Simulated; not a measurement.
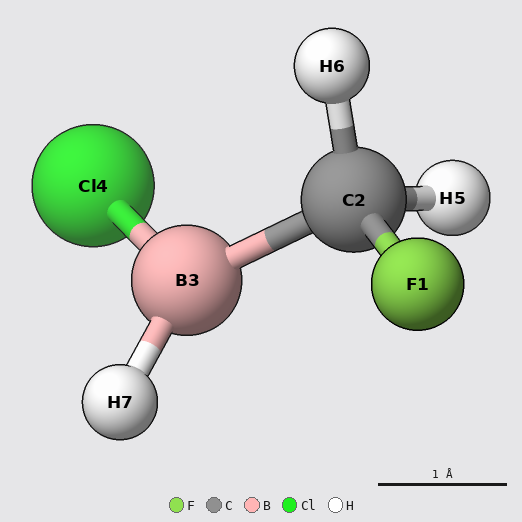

Atoms carry their numbers in the input. Computed geometry: PBE0-D4/def2-TZVP optimisation. No frequency run is at hand to confirm it as a minimum.

Which atoms are bonded, and how long are the bonds?

| bond | length (Å) |
| --- | --- |
| F1–C2 | 1.384 |
| C2–B3 | 1.559 |
| C2–H5 | 1.099 |
| C2–H6 | 1.099 |
| B3–Cl4 | 1.743 |
| B3–H7 | 1.190 |

Timing: the PBE0-D4/def2-TZVP run behind this (7 atoms in its input) took 18 s of wall time on 2 threads of Arm Neoverse V2. The host was shared with other jobs. The program was a development build.
